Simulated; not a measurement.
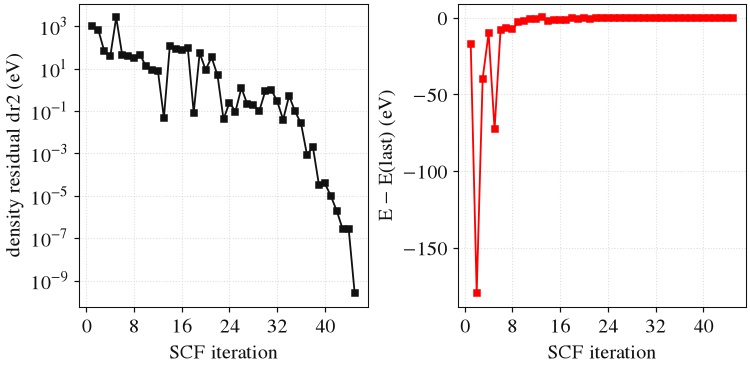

Convergence history. SCF iterations of a calculation: density residual dr2, Harris–Foulkes energy less its last value. The run: YbFe2 (Fd-3m, 6 atoms in the cell), by the program, DFT PBEsol, scalar-relativistic, plane waves, PAW; cutoff 420 eV, 4×4×4 k-mesh, Gaussian smearing of 0.1 eV, collinear spins. dr2 is the charge part; the magnetisation has a residual of its own.

Converged, in 45 iterations. The residual falls unevenly and jumps up by a factor of two or more 9 times on the way down, most sharply at step 14 (by about 3 orders of magnitude). The program keeps the magnetisation out of the quasi-Newton mixer until iteration 8 and then restarts the mixer with it. From the first spectrum the program read the system as a metal and chose the Kerker preconditioner. The residual starts near 10³ and ends near 3 × 10⁻¹⁰ eV.

The PBEsol single point behind this (6 atoms in its input) took 5 s (wall time) on 8 threads of Arm Neoverse V2, with a peak memory of 0.57 GiB. The host was shared, so the time is rough. The program was a development build.
